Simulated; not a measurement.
# The crystal structure of CdF₂

CdF₂, cubic, space group Fm3̄m (No. 225), a = 5.297 Å. Cell and atoms were relaxed with LDA.

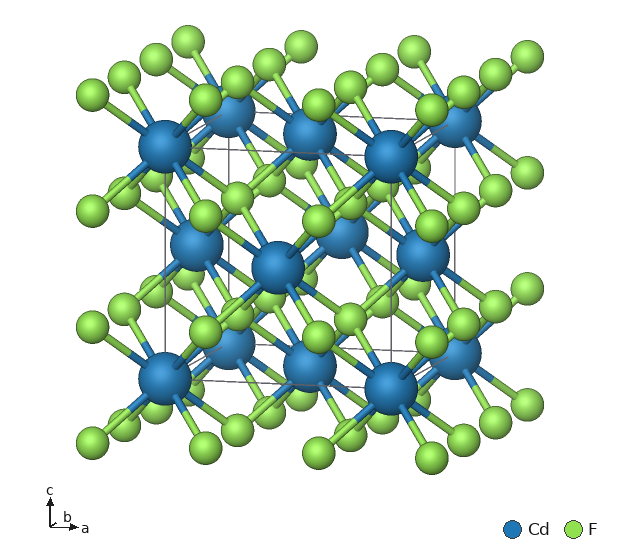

The frame is the conventional cell. Atoms beyond the cell are drawn where they complete the neighbours of those inside.

**How many F atoms surround each Cd, and how are they arranged?** Eight F, at the corners of a regular cube, 2.29 Å away.

**And seen from F: to which atoms is it bound?** To four Cd.

**Which formula do these two numbers give?** Each Cd has 8 bonds to F and each F has 4 to Cd, so there are 8/4 = 2 F for each Cd: CdF₂.

Measured cost: 92 s on 4 threads of Arm Neoverse V2, shared host (cell relaxation, LDA, CdF2, 6 atoms, k-mesh 6×6×4, cutoff 420 eV).
